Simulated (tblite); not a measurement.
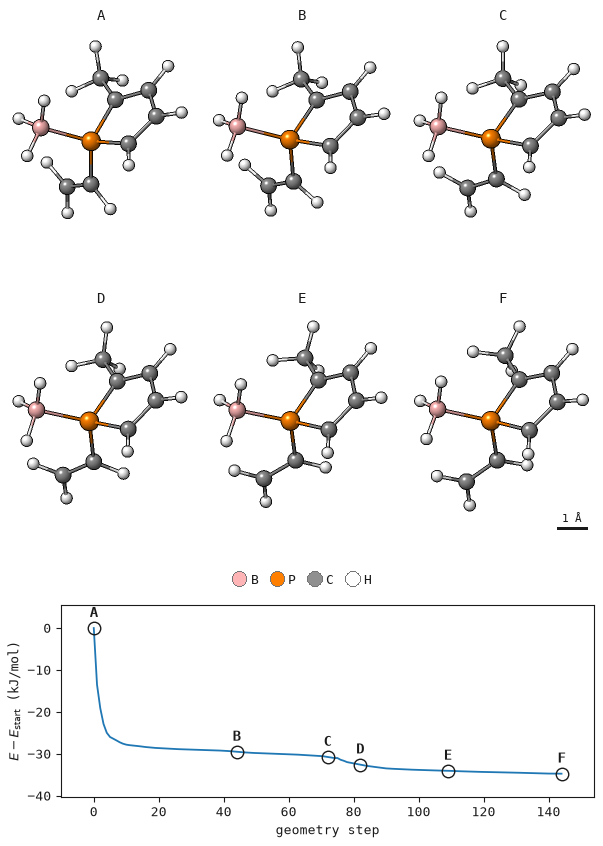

Frames of a relaxation of C$_{7}$H$_{12}$BP, marked on the history of the run. A ball-and-stick model, seen from a free direction.

Theory: GFN2-xTB geometry optimisation, gas phase (tblite). 

What happens along the run?

An H atom moves most after the best rigid fit: 1.52 Å. Largest moves by element: H 1.52 Å, C 0.58 Å, B 0.26 Å, P 0.15 Å. Near-neighbour distances that change, for instance: C–P 1.772 → 1.816 Å, C–C 1.476 → 1.444 Å, C–H 1.119 → 1.089 Å, B–P 1.901 → 1.929 Å. Among the angles between lasting bonds that change: C–P–C 113.2° → 104.0°, C–P–C 112.3° → 103.7°, B–P–C 111.6° → 119.8°. Groups turn about C–P by about 60°, C–C by about 40°. The energy falls by 34.7 kJ/mol in 144 geometry steps. Cost: 1 s on 1 thread of Arm Neoverse V2, with other jobs on the host. From step 0 to 44: an H atom moves most (0.30 Å), energy −29.5 kJ/mol. From step 44 to 72: H atoms move most (0.43 Å), energy −1.24 kJ/mol. From step 72 to 82: an H atom moves most (0.39 Å), energy −1.80 kJ/mol. From step 82 to 109: an H atom moves most (0.39 Å), energy −1.49 kJ/mol. From step 109 to 144: an H atom moves most (0.35 Å), energy −0.69 kJ/mol.

```json
{"step": "0", "E − E(0), kJ/mol": "0.00"}
{"step": "1", "E − E(0), kJ/mol": "-13.49"}
{"step": "2", "E − E(0), kJ/mol": "-19.10"}
{"step": "3", "E − E(0), kJ/mol": "-22.86"}
{"step": "4", "E − E(0), kJ/mol": "-24.97"}
{"step": "5", "E − E(0), kJ/mol": "-25.97"}
{"step": "6", "E − E(0), kJ/mol": "-26.38"}
{"step": "7", "E − E(0), kJ/mol": "-26.80"}
{"step": "8", "E − E(0), kJ/mol": "-27.24"}
{"step": "9", "E − E(0), kJ/mol": "-27.57"}
{"step": "10", "E − E(0), kJ/mol": "-27.80"}
{"step": "17", "E − E(0), kJ/mol": "-28.45"}
{"step": "24", "E − E(0), kJ/mol": "-28.80"}
{"step": "31", "E − E(0), kJ/mol": "-29.01"}
{"step": "38", "E − E(0), kJ/mol": "-29.18"}
{"step": "45", "E − E(0), kJ/mol": "-29.57"}
{"step": "52", "E − E(0), kJ/mol": "-29.84"}
{"step": "59", "E − E(0), kJ/mol": "-30.05"}
{"step": "66", "E − E(0), kJ/mol": "-30.35"}
{"step": "73", "E − E(0), kJ/mol": "-30.89"}
{"step": "81", "E − E(0), kJ/mol": "-32.42"}
{"step": "88", "E − E(0), kJ/mol": "-33.26"}
{"step": "95", "E − E(0), kJ/mol": "-33.67"}
{"step": "102", "E − E(0), kJ/mol": "-33.89"}
{"step": "109", "E − E(0), kJ/mol": "-34.03"}
{"step": "116", "E − E(0), kJ/mol": "-34.22"}
{"step": "123", "E − E(0), kJ/mol": "-34.34"}
{"step": "130", "E − E(0), kJ/mol": "-34.47"}
{"step": "137", "E − E(0), kJ/mol": "-34.65"}
{"step": "144", "E − E(0), kJ/mol": "-34.72"}
```
